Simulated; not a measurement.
Run report: SiN2H4, molecular dynamics (part 1 of 3)

- system: SiN2H4
- method: RKS B3LYP/def2-SVP

It belongs to a series of runs on one base structure; here: dynamics from the highest image of the converged band. Figures and captions count atoms from 1; the log counts them from 0 in places.

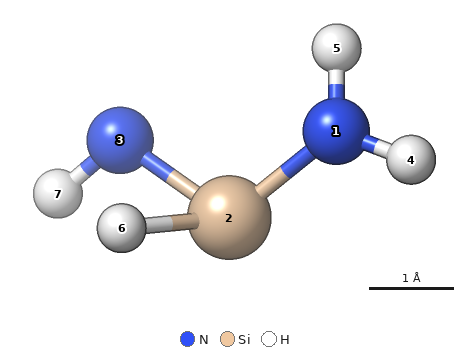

*The input geometry (ball-and-stick view, seen at a tilt; atoms are numbered from 1 in the order of the input).*

Bond lengths as drawn: H–N 1.01 to 1.03 Å, H–Si 1.55 Å and N–Si 1.70 to 1.71 Å.

Input:
```yaml
crystal:
  periodic: [false, false, false]
  atoms:
    - { symbol: "N", position_ang: [-1.241338, 0.39932, -0.337889] }
    - { symbol: Si, position_ang: [0.156965, -0.592666, -0.375569] }
    - { symbol: "N", position_ang: [1.1289, -0.266875, 0.974891] }
    - { symbol: H, position_ang: [-1.981374, 0.343656, -1.028711] }
    - { symbol: H, position_ang: [-1.50228, 0.93517, 0.488373] }
    - { symbol: H, position_ang: [1.552657, -0.000617, -0.710685] }
    - { symbol: H, position_ang: [1.947769, -0.88599, 0.943892] }
basis:
  gaussian: { orbitals: def2-SVP }
hamiltonian:
  xc: b3lyp
md:
  timestep: 0.5
  n_steps: 195
  ensemble: nve
  temperature: 100.0
  initial_velocities: maxwell_boltzmann
  seed: 9762
```

Command:
```bash
dft run input.yaml --threads 1 --pin off --max-ram 2048MiB --backend cpu --events-out ev --progress --plain --runs-dir out
```

Output:
```
Engine: dft, x86_64-unknown-linux-gnu
Functional definition: B3LYP
  parameter a0 = 0.2
  parameter ax = 0.72
  parameter ac = 0.81
  exchange = (1 - a0 - ax)*slater_x + ax*b88_x + a0*exact_x
  correlation = (1 - ac)*vwn_rpa_c + ac*lyp_c
711 factors; integrals over basis functions are off by at most 3.1e-4 eV
mean field evaluation 1: about -10900.1572 eV, gradient 8.3e1 eV
mean field evaluation 2: about -10824.8329 eV, gradient 1.6e2 eV
mean field evaluation 4: about -10914.1729 eV, gradient 2.9e1 eV
mean field evaluation 8: about -10916.1690 eV, gradient 1.2e-1 eV
mean field evaluation 16: about -10916.1696 eV, gradient 4.1e-5 eV
mean field -10916.16962385 eV, -401.1618344309 hartree, gradient 4.1e-5 eV, S^2 0.000000; 0 other end points of the search recorded, 0 dependent functions left out
the calculation of the forces begins
reference -10916.16984484 eV, -401.1618425522 hartree; 16, 16 occupied and 50, 50 virtual orbitals, 711 factors
md step     0: t =     0.00 fs  T =   100.0 K  F+E_penalty+E_count = -10916.16962385 eV  E_kin = 0.064630 eV  conserved = -10916.10499385 eV  (26 SCF iters)
these checks for a lower state are left out or cut short: starts, cluster_reference, orbital_swaps, neighbouring_geometries, increment
711 factors; integrals over basis functions are off by at most 3.1e-4 eV
mean field -10916.16793718 eV, -401.1617724471 hartree, gradient 2.4e-5 eV, S^2 0.000000; 0 other end points of the search recorded, 0 dependent functions left out
the calculation of the forces begins
reference -10916.16815795 eV, -401.1617805602 hartree; 16, 16 occupied and 50, 50 virtual orbitals, 711 factors
md step     1: t =     0.50 fs  T =    97.4 K  F+E_penalty+E_count = -10916.16793718 eV  E_kin = 0.062979 eV  conserved = -10916.10495823 eV  (27 SCF iters)
[... from here on the SCF iterations and repeated set-up lines of each step are left out, up to the last step ...]
md step     2: t =     1.00 fs  T =    90.5 K  F+E_penalty+E_count = -10916.16338372 eV  E_kin = 0.058518 eV  conserved = -10916.10486613 eV  (27 SCF iters)
md step     3: t =     1.50 fs  T =    81.4 K  F+E_penalty+E_count = -10916.15739660 eV  E_kin = 0.052639 eV  conserved = -10916.10475794 eV  (27 SCF iters)
md step     4: t =     2.00 fs  T =    72.7 K  F+E_penalty+E_count = -10916.15166247 eV  E_kin = 0.046983 eV  conserved = -10916.10467940 eV  (27 SCF iters)
md step     5: t =     2.50 fs  T =    66.1 K  F+E_penalty+E_count = -10916.14741095 eV  E_kin = 0.042750 eV  conserved = -10916.10466066 eV  (27 SCF iters)
md step     6: t =     3.00 fs  T =    62.3 K  F+E_penalty+E_count = -10916.14494676 eV  E_kin = 0.040244 eV  conserved = -10916.10470247 eV  (27 SCF iters)
md step     7: t =     3.50 fs  T =    60.1 K  F+E_penalty+E_count = -10916.14363421 eV  E_kin = 0.038857 eV  conserved = -10916.10477766 eV  (27 SCF iters)
md step     8: t =     4.00 fs  T =    58.0 K  F+E_penalty+E_count = -10916.14231485 eV  E_kin = 0.037469 eV  conserved = -10916.10484570 eV  (27 SCF iters)
md step     9: t =     4.50 fs  T =    54.3 K  F+E_penalty+E_count = -10916.13993769 eV  E_kin = 0.035066 eV  conserved = -10916.10487128 eV  (27 SCF iters)
md step    10: t =     5.00 fs  T =    48.4 K  F+E_penalty+E_count = -10916.13611181 eV  E_kin = 0.031273 eV  conserved = -10916.10483859 eV  (27 SCF iters)
md step    11: t =     5.50 fs  T =    41.2 K  F+E_penalty+E_count = -10916.13135566 eV  E_kin = 0.026599 eV  conserved = -10916.10475694 eV  (27 SCF iters)
md step    12: t =     6.00 fs  T =    34.5 K  F+E_penalty+E_count = -10916.12695041 eV  E_kin = 0.022293 eV  conserved = -10916.10465731 eV  (25 SCF iters)
md step    13: t =     6.50 fs  T =    30.7 K  F+E_penalty+E_count = -10916.12445286 eV  E_kin = 0.019872 eV  conserved = -10916.10458051 eV  (24 SCF iters)
md step    14: t =     7.00 fs  T =    31.7 K  F+E_penalty+E_count = -10916.12505852 eV  E_kin = 0.020499 eV  conserved = -10916.10455959 eV  (25 SCF iters)
md step    15: t =     7.50 fs  T =    37.9 K  F+E_penalty+E_count = -10916.12909063 eV  E_kin = 0.024487 eV  conserved = -10916.10460356 eV  (25 SCF iters)
md step    16: t =     8.00 fs  T =    48.2 K  F+E_penalty+E_count = -10916.13586455 eV  E_kin = 0.031173 eV  conserved = -10916.10469130 eV  (25 SCF iters)
md step    17: t =     8.50 fs  T =    60.7 K  F+E_penalty+E_count = -10916.14401791 eV  E_kin = 0.039238 eV  conserved = -10916.10478015 eV  (27 SCF iters)
md step    18: t =     9.00 fs  T =    73.3 K  F+E_penalty+E_count = -10916.15217247 eV  E_kin = 0.047347 eV  conserved = -10916.10482542 eV  (27 SCF iters)
md step    19: t =     9.50 fs  T =    84.8 K  F+E_penalty+E_count = -10916.15962826 eV  E_kin = 0.054828 eV  conserved = -10916.10480056 eV  (27 SCF iters)
md step    20: t =    10.00 fs  T =    96.0 K  F+E_penalty+E_count = -10916.16677479 eV  E_kin = 0.062066 eV  conserved = -10916.10470918 eV  (26 SCF iters)
md step    21: t =    10.50 fs  T =   109.0 K  F+E_penalty+E_count = -10916.17503605 eV  E_kin = 0.070454 eV  conserved = -10916.10458222 eV  (26 SCF iters)
md step    22: t =    11.00 fs  T =   126.8 K  F+E_penalty+E_count = -10916.18638953 eV  E_kin = 0.081927 eV  conserved = -10916.10446302 eV  (26 SCF iters)
md step    23: t =    11.50 fs  T =   152.1 K  F+E_penalty+E_count = -10916.20270370 eV  E_kin = 0.098320 eV  conserved = -10916.10438346 eV  (26 SCF iters)
md step    24: t =    12.00 fs  T =   187.1 K  F+E_penalty+E_count = -10916.22524285 eV  E_kin = 0.120895 eV  conserved = -10916.10434802 eV  (27 SCF iters)
md step    25: t =    12.50 fs  T =   232.5 K  F+E_penalty+E_count = -10916.25459567 eV  E_kin = 0.150264 eV  conserved = -10916.10433130 eV  (26 SCF iters)
md step    26: t =    13.00 fs  T =   289.0 K  F+E_penalty+E_count = -10916.29106687 eV  E_kin = 0.186777 eV  conserved = -10916.10429033 eV  (27 SCF iters)
md step    27: t =    13.50 fs  T =   357.7 K  F+E_penalty+E_count = -10916.33534847 eV  E_kin = 0.231165 eV  conserved = -10916.10418298 eV  (26 SCF iters)
md step    28: t =    14.00 fs  T =   441.3 K  F+E_penalty+E_count = -10916.38918787 eV  E_kin = 0.285204 eV  conserved = -10916.10398363 eV  (27 SCF iters)
md step    29: t =    14.50 fs  T =   544.8 K  F+E_penalty+E_count = -10916.45580432 eV  E_kin = 0.352111 eV  conserved = -10916.10369346 eV  (27 SCF iters)
md step    30: t =    15.00 fs  T =   675.5 K  F+E_penalty+E_count = -10916.53989652 eV  E_kin = 0.436551 eV  conserved = -10916.10334524 eV  (26 SCF iters)
md step    31: t =    15.50 fs  T =   842.0 K  F+E_penalty+E_count = -10916.64717265 eV  E_kin = 0.544167 eV  conserved = -10916.10300533 eV  (26 SCF iters)
md step    32: t =    16.00 fs  T =  1053.1 K  F+E_penalty+E_count = -10916.78338887 eV  E_kin = 0.680612 eV  conserved = -10916.10277706 eV  (26 SCF iters)
md step    33: t =    16.50 fs  T =  1315.3 K  F+E_penalty+E_count = -10916.95288020 eV  E_kin = 0.850074 eV  conserved = -10916.10280593 eV  (26 SCF iters)
md step    34: t =    17.00 fs  T =  1629.6 K  F+E_penalty+E_count = -10917.15651253 eV  E_kin = 1.053221 eV  conserved = -10916.10329156 eV  (26 SCF iters)
md step    35: t =    17.50 fs  T =  1987.3 K  F+E_penalty+E_count = -10917.38889923 eV  E_kin = 1.284406 eV  conserved = -10916.10449274 eV  (25 SCF iters)
md step    36: t =    18.00 fs  T =  2364.5 K  F+E_penalty+E_count = -10917.63486340 eV  E_kin = 1.528200 eV  conserved = -10916.10666330 eV  (25 SCF iters)
md step    37: t =    18.50 fs  T =  2717.8 K  F+E_penalty+E_count = -10917.86625314 eV  E_kin = 1.756494 eV  conserved = -10916.10975928 eV  (25 SCF iters)
md step    38: t =    19.00 fs  T =  2987.6 K  F+E_penalty+E_count = -10918.04361069 eV  E_kin = 1.930908 eV  conserved = -10916.11270294 eV  (26 SCF iters)
md step    39: t =    19.50 fs  T =  3125.7 K  F+E_penalty+E_count = -10918.13276925 eV  E_kin = 2.020110 eV  conserved = -10916.11265905 eV  (25 SCF iters)
md step    40: t =    20.00 fs  T =  3150.8 K  F+E_penalty+E_count = -10918.14329115 eV  E_kin = 2.036340 eV  conserved = -10916.10695158 eV  (26 SCF iters)
md step    41: t =    20.50 fs  T =  3184.5 K  F+E_penalty+E_count = -10918.15752547 eV  E_kin = 2.058123 eV  conserved = -10916.09940272 eV  (27 SCF iters)
md step    42: t =    21.00 fs  T =  3362.7 K  F+E_penalty+E_count = -10918.27319322 eV  E_kin = 2.173307 eV  conserved = -10916.09988592 eV  (24 SCF iters)
md step    43: t =    21.50 fs  T =  3670.9 K  F+E_penalty+E_count = -10918.48143056 eV  E_kin = 2.372503 eV  conserved = -10916.10892780 eV  (24 SCF iters)
md step    44: t =    22.00 fs  T =  3940.6 K  F+E_penalty+E_count = -10918.66310277 eV  E_kin = 2.546784 eV  conserved = -10916.11631874 eV  (25 SCF iters)
md step    45: t =    22.50 fs  T =  4021.7 K  F+E_penalty+E_count = -10918.71635185 eV  E_kin = 2.599241 eV  conserved = -10916.11711037 eV  (25 SCF iters)
md step    46: t =    23.00 fs  T =  3887.8 K  F+E_penalty+E_count = -10918.62656052 eV  E_kin = 2.512653 eV  conserved = -10916.11390711 eV  (25 SCF iters)
md step    47: t =    23.50 fs  T =  3600.6 K  F+E_penalty+E_count = -10918.43717020 eV  E_kin = 2.327096 eV  conserved = -10916.11007415 eV  (25 SCF iters)
md step    48: t =    24.00 fs  T =  3243.5 K  F+E_penalty+E_count = -10918.20335948 eV  E_kin = 2.096271 eV  conserved = -10916.10708852 eV  (25 SCF iters)
md step    49: t =    24.50 fs  T =  2884.5 K  F+E_penalty+E_count = -10917.96938505 eV  E_kin = 1.864237 eV  conserved = -10916.10514760 eV  (25 SCF iters)
md step    50: t =    25.00 fs  T =  2569.2 K  F+E_penalty+E_count = -10917.76452098 eV  E_kin = 1.660495 eV  conserved = -10916.10402561 eV  (25 SCF iters)
md step    51: t =    25.50 fs  T =  2324.6 K  F+E_penalty+E_count = -10917.60587733 eV  E_kin = 1.502420 eV  conserved = -10916.10345722 eV  (25 SCF iters)
md step    52: t =    26.00 fs  T =  2164.6 K  F+E_penalty+E_count = -10917.50218996 eV  E_kin = 1.398952 eV  conserved = -10916.10323812 eV  (24 SCF iters)
md step    53: t =    26.50 fs  T =  2094.4 K  F+E_penalty+E_count = -10917.45686348 eV  E_kin = 1.353634 eV  conserved = -10916.10322959 eV  (24 SCF iters)
md step    54: t =    27.00 fs  T =  2114.7 K  F+E_penalty+E_count = -10917.47006865 eV  E_kin = 1.366710 eV  conserved = -10916.10335884 eV  (24 SCF iters)
md step    55: t =    27.50 fs  T =  2222.2 K  F+E_penalty+E_count = -10917.53985352 eV  E_kin = 1.436220 eV  conserved = -10916.10363311 eV  (24 SCF iters)
md step    56: t =    28.00 fs  T =  2410.4 K  F+E_penalty+E_count = -10917.66203082 eV  E_kin = 1.557864 eV  conserved = -10916.10416716 eV  (24 SCF iters)
md step    57: t =    28.50 fs  T =  2666.3 K  F+E_penalty+E_count = -10917.82845043 eV  E_kin = 1.723248 eV  conserved = -10916.10520216 eV  (24 SCF iters)
md step    58: t =    29.00 fs  T =  2965.1 K  F+E_penalty+E_count = -10918.02342132 eV  E_kin = 1.916342 eV  conserved = -10916.10707959 eV  (24 SCF iters)
md step    59: t =    29.50 fs  T =  3262.8 K  F+E_penalty+E_count = -10918.21881774 eV  E_kin = 2.108748 eV  conserved = -10916.11006948 eV  (24 SCF iters)
md step    60: t =    30.00 fs  T =  3491.9 K  F+E_penalty+E_count = -10918.37068348 eV  E_kin = 2.256829 eV  conserved = -10916.11385419 eV  (24 SCF iters)
md step    61: t =    30.50 fs  T =  3572.0 K  F+E_penalty+E_count = -10918.42514739 eV  E_kin = 2.308608 eV  conserved = -10916.11653930 eV  (24 SCF iters)
md step    62: t =    31.00 fs  T =  3454.2 K  F+E_penalty+E_count = -10918.34678899 eV  E_kin = 2.232463 eV  conserved = -10916.11432601 eV  (26 SCF iters)
md step    63: t =    31.50 fs  T =  3194.0 K  F+E_penalty+E_count = -10918.16967137 eV  E_kin = 2.064308 eV  conserved = -10916.10536332 eV  (24 SCF iters)
md step    64: t =    32.00 fs  T =  2967.9 K  F+E_penalty+E_count = -10918.01492158 eV  E_kin = 1.918127 eV  conserved = -10916.09679484 eV  (23 SCF iters)
md step    65: t =    32.50 fs  T =  2932.5 K  F+E_penalty+E_count = -10917.99400755 eV  E_kin = 1.895249 eV  conserved = -10916.09875820 eV  (24 SCF iters)
md step    66: t =    33.00 fs  T =  3057.8 K  F+E_penalty+E_count = -10918.08404795 eV  E_kin = 1.976251 eV  conserved = -10916.10779702 eV  (24 SCF iters)
md step    67: t =    33.50 fs  T =  3178.3 K  F+E_penalty+E_count = -10918.16766974 eV  E_kin = 2.054151 eV  conserved = -10916.11351862 eV  (24 SCF iters)
md step    68: t =    34.00 fs  T =  3172.6 K  F+E_penalty+E_count = -10918.16394897 eV  E_kin = 2.050462 eV  conserved = -10916.11348668 eV  (25 SCF iters)
md step    69: t =    34.50 fs  T =  3029.0 K  F+E_penalty+E_count = -10918.06851503 eV  E_kin = 1.957646 eV  conserved = -10916.11086876 eV  (24 SCF iters)
md step    70: t =    35.00 fs  T =  2796.7 K  F+E_penalty+E_count = -10917.91578007 eV  E_kin = 1.807522 eV  conserved = -10916.10825831 eV  (24 SCF iters)
md step    71: t =    35.50 fs  T =  2531.3 K  F+E_penalty+E_count = -10917.74247085 eV  E_kin = 1.636002 eV  conserved = -10916.10646921 eV  (24 SCF iters)
md step    72: t =    36.00 fs  T =  2273.1 K  F+E_penalty+E_count = -10917.57451606 eV  E_kin = 1.469093 eV  conserved = -10916.10542340 eV  (24 SCF iters)
md step    73: t =    36.50 fs  T =  2046.2 K  F+E_penalty+E_count = -10917.42731404 eV  E_kin = 1.322476 eV  conserved = -10916.10483810 eV  (24 SCF iters)
md step    74: t =    37.00 fs  T =  1864.6 K  F+E_penalty+E_count = -10917.30956106 eV  E_kin = 1.205075 eV  conserved = -10916.10448624 eV  (24 SCF iters)
md step    75: t =    37.50 fs  T =  1736.5 K  F+E_penalty+E_count = -10917.22653543 eV  E_kin = 1.122289 eV  conserved = -10916.10424595 eV  (24 SCF iters)
md step    76: t =    38.00 fs  T =  1667.7 K  F+E_penalty+E_count = -10917.18190237 eV  E_kin = 1.077821 eV  conserved = -10916.10408126 eV  (24 SCF iters)
md step    77: t =    38.50 fs  T =  1662.2 K  F+E_penalty+E_count = -10917.17826560 eV  E_kin = 1.074264 eV  conserved = -10916.10400168 eV  (24 SCF iters)
md step    78: t =    39.00 fs  T =  1722.1 K  F+E_penalty+E_count = -10917.21703266 eV  E_kin = 1.113005 eV  conserved = -10916.10402742 eV  (24 SCF iters)
md step    79: t =    39.50 fs  T =  1847.3 K  F+E_penalty+E_count = -10917.29808907 eV  E_kin = 1.193904 eV  conserved = -10916.10418488 eV  (24 SCF iters)
md step    80: t =    40.00 fs  T =  2034.4 K  F+E_penalty+E_count = -10917.41937168 eV  E_kin = 1.314836 eV  conserved = -10916.10453581 eV  (24 SCF iters)
md step    81: t =    40.50 fs  T =  2275.7 K  F+E_penalty+E_count = -10917.57597710 eV  E_kin = 1.470767 eV  conserved = -10916.10520980 eV  (24 SCF iters)
md step    82: t =    41.00 fs  T =  2555.8 K  F+E_penalty+E_count = -10917.75825896 eV  E_kin = 1.651797 eV  conserved = -10916.10646228 eV  (24 SCF iters)
md step    83: t =    41.50 fs  T =  2846.0 K  F+E_penalty+E_count = -10917.94811640 eV  E_kin = 1.839388 eV  conserved = -10916.10872836 eV  (24 SCF iters)
md step    84: t =    42.00 fs  T =  3095.5 K  F+E_penalty+E_count = -10918.11307589 eV  E_kin = 2.000600 eV  conserved = -10916.11247589 eV  (27 SCF iters)
md step    85: t =    42.50 fs  T =  3223.0 K  F+E_penalty+E_count = -10918.20065928 eV  E_kin = 2.083039 eV  conserved = -10916.11761994 eV  (24 SCF iters)
md step    86: t =    43.00 fs  T =  3126.6 K  F+E_penalty+E_count = -10918.14268645 eV  E_kin = 2.020721 eV  conserved = -10916.12196503 eV  (24 SCF iters)
md step    87: t =    43.50 fs  T =  2740.7 K  F+E_penalty+E_count = -10917.89116633 eV  E_kin = 1.771312 eV  conserved = -10916.11985399 eV  (25 SCF iters)
md step    88: t =    44.00 fs  T =  2151.1 K  F+E_penalty+E_count = -10917.49735656 eV  E_kin = 1.390280 eV  conserved = -10916.10707631 eV  (24 SCF iters)
md step    89: t =    44.50 fs  T =  1640.6 K  F+E_penalty+E_count = -10917.15419047 eV  E_kin = 1.060321 eV  conserved = -10916.09386904 eV  (23 SCF iters)
md step    90: t =    45.00 fs  T =  1467.8 K  F+E_penalty+E_count = -10917.04565366 eV  E_kin = 0.948644 eV  conserved = -10916.09700995 eV  (24 SCF iters)
md step    91: t =    45.50 fs  T =  1581.5 K  F+E_penalty+E_count = -10917.13205577 eV  E_kin = 1.022116 eV  conserved = -10916.10994027 eV  (24 SCF iters)
md step    92: t =    46.00 fs  T =  1720.2 K  F+E_penalty+E_count = -10917.22796089 eV  E_kin = 1.111779 eV  conserved = -10916.11618166 eV  (24 SCF iters)
md step    93: t =    46.50 fs  T =  1716.3 K  F+E_penalty+E_count = -10917.22328458 eV  E_kin = 1.109236 eV  conserved = -10916.11404856 eV  (24 SCF iters)
md step    94: t =    47.00 fs  T =  1576.4 K  F+E_penalty+E_count = -10917.12812743 eV  E_kin = 1.018797 eV  conserved = -10916.10933001 eV  (24 SCF iters)
md step    95: t =    47.50 fs  T =  1384.2 K  F+E_penalty+E_count = -10917.00025661 eV  E_kin = 0.894602 eV  conserved = -10916.10565468 eV  (24 SCF iters)
md step    96: t =    48.00 fs  T =  1216.0 K  F+E_penalty+E_count = -10916.88969049 eV  E_kin = 0.785904 eV  conserved = -10916.10378698 eV  (24 SCF iters)
md step    97: t =    48.50 fs  T =  1113.8 K  F+E_penalty+E_count = -10916.82314828 eV  E_kin = 0.719869 eV  conserved = -10916.10327953 eV  (24 SCF iters)
md step    98: t =    49.00 fs  T =  1090.4 K  F+E_penalty+E_count = -10916.80820532 eV  E_kin = 0.704728 eV  conserved = -10916.10347706 eV  (24 SCF iters)
md step    99: t =    49.50 fs  T =  1142.1 K  F+E_penalty+E_count = -10916.84203358 eV  E_kin = 0.738151 eV  conserved = -10916.10388268 eV  (24 SCF iters)
md step   100: t =    50.00 fs  T =  1260.0 K  F+E_penalty+E_count = -10916.91855445 eV  E_kin = 0.814319 eV  conserved = -10916.10423512 eV  (24 SCF iters)
md step   101: t =    50.50 fs  T =  1435.7 K  F+E_penalty+E_count = -10917.03239330 eV  E_kin = 0.927919 eV  conserved = -10916.10447400 eV  (25 SCF iters)
md step   102: t =    51.00 fs  T =  1663.7 K  F+E_penalty+E_count = -10917.17991532 eV  E_kin = 1.075247 eV  conserved = -10916.10466865 eV  (24 SCF iters)
md step   103: t =    51.50 fs  T =  1939.2 K  F+E_penalty+E_count = -10917.35828254 eV  E_kin = 1.253330 eV  conserved = -10916.10495255 eV  (24 SCF iters)
md step   104: t =    52.00 fs  T =  2255.9 K  F+E_penalty+E_count = -10917.56347533 eV  E_kin = 1.457997 eV  conserved = -10916.10547793 eV  (24 SCF iters)
md step   105: t =    52.50 fs  T =  2601.9 K  F+E_penalty+E_count = -10917.78799036 eV  E_kin = 1.681613 eV  conserved = -10916.10637735 eV  (24 SCF iters)
```

Time and hardware: the B3LYP/def2-SVP dynamics run behind this (7 atoms in its input) needed 11 min (wall time) on one thread of Intel Xeon at 2.5 GHz (Skylake/Cascade Lake), with a peak memory of 0.13 GiB. The host was shared, and the program was a development build.
